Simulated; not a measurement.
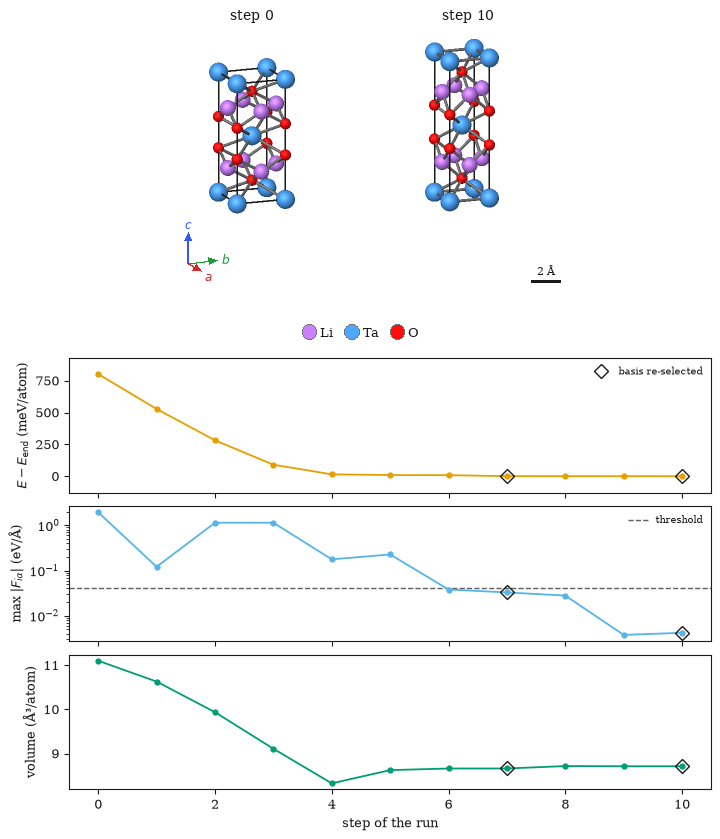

First and last geometry of a relaxation of solid Li$_{2}$TaO$_{2}$ (a generated structure, set up in I4/mmm) (coarse preliminary run), with the history of the run. A ball-and-stick model of the conventional cell (2 times the calculation's cell), seen slightly off an axis. Lengths and directions refer to the drawn axes.

The calculation used DFT PBE, scalar-relativistic, plane waves, PAW.

Input file:
```yaml
crystal:
  lattice:
    - [-1.79644944, 1.79644944, 4.2993991]
    - [1.79644944, -1.79644944, 4.2993991]
    - [1.79644944, 1.79644944, -4.2993991]
  atoms:
    - { symbol: Li, position: [0.75, 0.25, 0.5] }
    - { symbol: Li, position: [0.25, 0.75, 0.5] }
    - { symbol: Ta, position: [0.0, 0.0, 0.0], spin: 1.0 }
    - { symbol: O, position: [0.37, 0.37, 0.0] }
    - { symbol: O, position: [0.63, 0.63, 0.0] }
basis:
  ecutwfc: 420
kpoints:
  mp_grid: { grid: [6, 6, 6] }
hamiltonian:
  xc: pbe
scf:
  occupations: { method: gaussian, width: 0.1 }
  lower_state_search: "off"
output:
  forces: true
  stress: true
  eigenvalues: true
  populations: true
magnetization:
  spin_polarized: true
relax:
  adjacent_minimum: "off"
  f_tol: 0.04
  max_steps: 70
  cell: { stress_tol: 0.4 }
```

Command:
```bash
dft run input.yaml --threads 1 --pin off --max-ram 2560MiB --backend cpu --events-out ev --progress --plain --runs-dir out
```

### Did the run converge, and what did it change?

It converged. After 8 accepted moves (10 points after the start) the energy has fallen by 802 meV per atom. Largest force component: 1.9 eV/Å at the start, 0.0042 eV/Å at the end. Pressure: −12.61 GPa at the start and 0.02 GPa at the end. At 2 points the geometry stayed and the basis and grid were re-selected for the new cell (energy shift of 7.7 meV per atom at most each time). The largest moves relative to the cell, 0.092 Å, are those of O4 and O5. O4 goes along +c. Li and Ta stay in place. Cell: a = b 3.593 → 2.946 Å (−18.0 %), c 8.599 → 10.040 Å (+16.8 %). Volume −21.5 %. Some distances before and after: Ta3–Ta3 3.593 → 2.946 Å, Li1–Li2 2.541 → 2.083 Å, Ta3–O4 2.776 → 2.411 Å, Li1–O4 2.072 → 1.962 Å. Bond angles that change, for instance: O4–Li1–O4 120.3° → 97.3°, O4–Li1–O5 104.4° → 115.9°. The space group stays I4/mmm (No. 139). The program noted that the starting moments weren't kept. The run may lie on a higher electronic state than the lowest, so the end point isn't shown to be the ground-state structure.

```
step  E − E(0), meV/atom  largest force component, eV/Å  pressure, GPa  volume, Å³/atom                      note
   0                0.00                         1.9420         -12.61           11.100                          
   1             -273.73                         0.1209         -14.97           10.629                          
   2             -519.79                         1.1420         -12.80            9.936                          
   3             -711.20                         1.1442          -6.33            9.110                          
   4             -786.92                         0.1765           7.00            8.326                          
   5             -792.64                         0.2265           0.60            8.625                          
   6             -793.42                         0.0379           0.03            8.662                          
   7             -801.09                         0.0327           0.83            8.662  same geometry, new basis
   8             -801.47                         0.0279          -0.11            8.717                          
   9             -801.51                         0.0038          -0.02            8.713                          
  10             -801.74                         0.0042           0.02            8.713  same geometry, new basis
```

Time and hardware: the PBE cell relaxation behind this (5 atoms in its input) took 75 s on one thread of Arm Neoverse V2, with a peak memory of 0.39 GiB. The host was shared with other jobs. The program was a development build.
